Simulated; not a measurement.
## Single-point calculation of C₅HF₂N

- system: C₅HF₂N
- method: revPBE0/pcseg-1, RKS, dispersion D3(BJ)

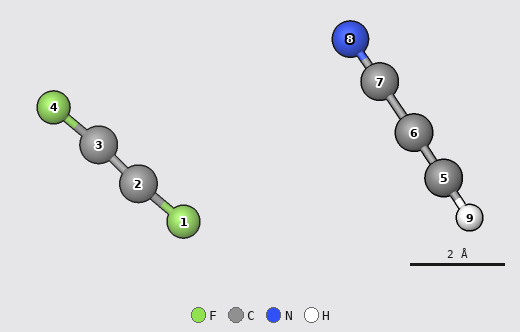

The structure (ball-and-stick view, seen at an oblique angle; atoms are numbered from 1 in the order of the input). Bond lengths as drawn: C–C 1.20 to 1.36 Å, C–F 1.28 to 1.29 Å, C–H 1.05 Å and C–N 1.15 Å.

### Input
```yaml
crystal:
  periodic: [false, false, false]
  atoms:
    - {symbol: F, position_ang: [-1.700360, 0.568610, 0.174480]}
    - {symbol: C, position_ang: [-1.457040, 0.478680, -1.086350]}
    - {symbol: C, position_ang: [-1.399720, 0.068780, -2.210630]}
    - {symbol: F, position_ang: [-1.164100, -0.016820, -3.468160]}
    - {symbol: C, position_ang: [2.702150, 0.201880, 4.276750]}
    - {symbol: C, position_ang: [2.805690, -0.494240, 3.299800]}
    - {symbol: C, position_ang: [2.907510, -1.277340, 2.186830]}
    - {symbol: "N", position_ang: [2.982610, -1.930460, 1.245480]}
    - {symbol: H, position_ang: [2.610540, 0.808590, 5.128510]}
basis:
  gaussian: {orbitals: pcseg-1.json}
hamiltonian: {xc: {name: revPBE0}, dispersion: d3bj}
```

Command:
```bash
dft run molecule.yaml --threads 1 --pin off --max-ram 2610MiB --events-out events.jsonl --progress --plain --runs-dir runs
```

### What the program printed
```
Functional definition: revPBE0
  name "revPBE0"
  parameter a = 0.25
  parameter kappa = 1.245
  parameter beta = 0.06672455060314922
  exchange = (1 - a)*pbe_x(kappa = kappa, mu = beta*pi^2/3) + a*exact_x
  correlation = pbe_c(beta = beta)
1226 factors; integrals over basis functions are off by at most 1.1e-3 eV
mean field evaluation 1: about -12103.6439 eV, gradient 4.7e1 eV
mean field evaluation 2: about -12102.3897 eV, gradient 5.3e1 eV
mean field evaluation 4: about -12108.7696 eV, gradient 2.2e0 eV
mean field evaluation 8: about -12109.1750 eV, gradient 6.0e-1 eV
mean field evaluation 16: about -12109.1757 eV, gradient 3.4e-4 eV
mean field -12109.17574694 eV, -445.0040008059 hartree, gradient 3.2e-5 eV, S^2 0.000000; 0 other end points of the search recorded, 0 dependent functions left out
reference -12109.17578450 eV, -445.0040021861 hartree; 28, 28 occupied and 89, 89 virtual orbitals, 1226 factors
Total energy: -12109.45230509 eV, -445.0141641306 hartree
```

### Key numbers

| quantity | value |
| --- | --- |
| outcome | converged |
| total energy | −445.014164 hartree |
| SCF energy | −445.004002 hartree |
| dispersion energy | −0.010162 hartree |
| basis functions | 117 |
| SCF solution under orbital rotations | stable |
| hardware | 1 thread of Intel Xeon @ 2.50GHz (Skylake/Cascade Lake), 189 GiB of memory available, shared host |
| wall time | 5.7 s |
| peak memory | 0.23 GiB |
